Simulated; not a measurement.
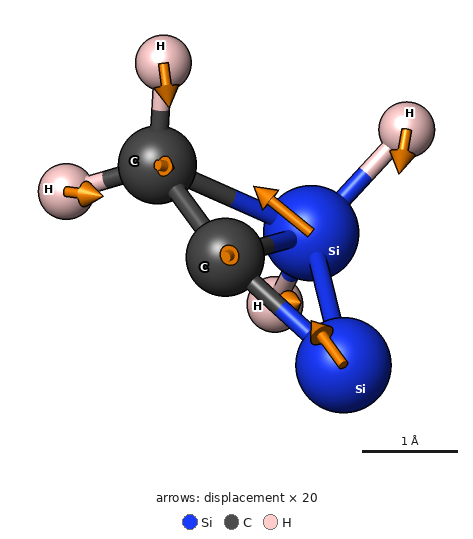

A relaxation of C2H4Si2. The starting structure is drawn; orange arrows show the displacements, magnified 20 times. The two geometries are superimposed by the best rigid fit.

Style: ball-and-stick. Shown from a free direction.



Theory: RKS PBE0-D4/def2-TZVP. Set-up: force threshold 0.005 eV/Å; at most 200 steps.

Question: Which element moves most?

Answer: Silicon: up to 0.040 Å, against 0.025 Å for hydrogen.

Question: What happened in the run?

Answer: The largest move after the best rigid fit is that of a Si atom, 0.040 Å. Largest moves by element: Si 0.040 Å, H 0.025 Å, C 0.014 Å. Near-neighbour distances that change, for instance: C–Si 1.987 → 1.942 Å, C–Si 1.721 → 1.689 Å, C–Si 1.919 → 1.897 Å, C–H 1.110 → 1.090 Å. After 7 geometry steps the energy has fallen by 1.07 kcal/mol. The largest force component goes from 0.68 to 0.0019 eV/Å.

Run time: the PBE0-D4/def2-TZVP run behind this (8 atoms in its input) took 53 s of wall time on 2 threads of Arm Neoverse N1. The command was `dft run in.yaml --threads 2 --pin off --events-out ev --progress --plain --max-ram 4352MiB`. The host was shared, and the program was a development build.
